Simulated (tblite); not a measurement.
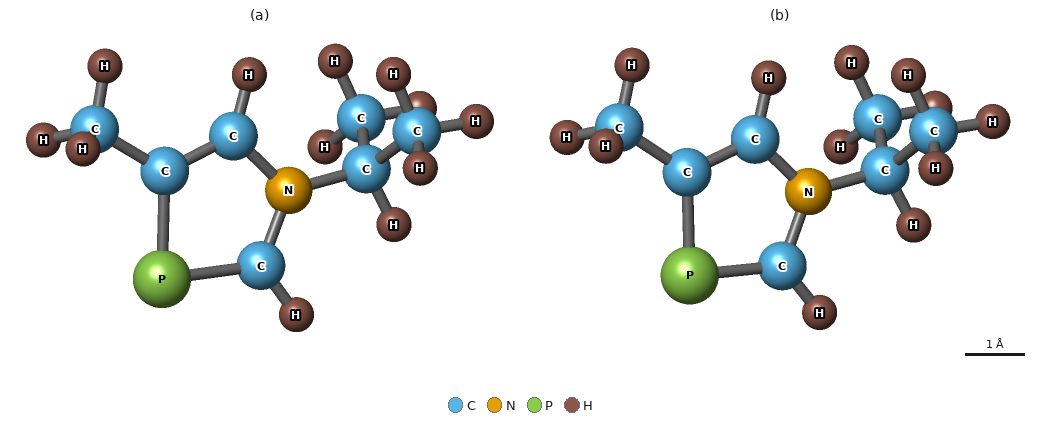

The structure of C₇H₁₂NP before (left) and after (right) a relaxation, at one scale.

Style: ball-and-stick. Shown at a tilt.

Level of theory: GFN2-xTB geometry optimisation, gas phase in tblite 0.8.0. 

Describe what moved and what it gained.

The energy falls by 49.2 kJ/mol in 35 geometry steps. The largest move after the best rigid fit is that of the P atom, 0.15 Å. Largest moves by element: P 0.15 Å, H 0.13 Å, C 0.09 Å, N 0.02 Å. Among the contacts that change: C–P 1.835 → 1.715 Å, C–P 1.853 → 1.773 Å, C–N 1.410 → 1.358 Å, C–N 1.375 → 1.350 Å. Bond angles that change, for instance: C–C–P 118.8° → 124.6°, C–P–C 83.2° → 88.2°, P–C–H 121.9° → 126.5°.

Timing: the GFN2-xTB geometry optimisation behind this (21 atoms in its input) took 0.47 s of wall time on one thread of Arm Neoverse N1, with a peak memory of 0.18 GiB. The host was shared with other jobs.
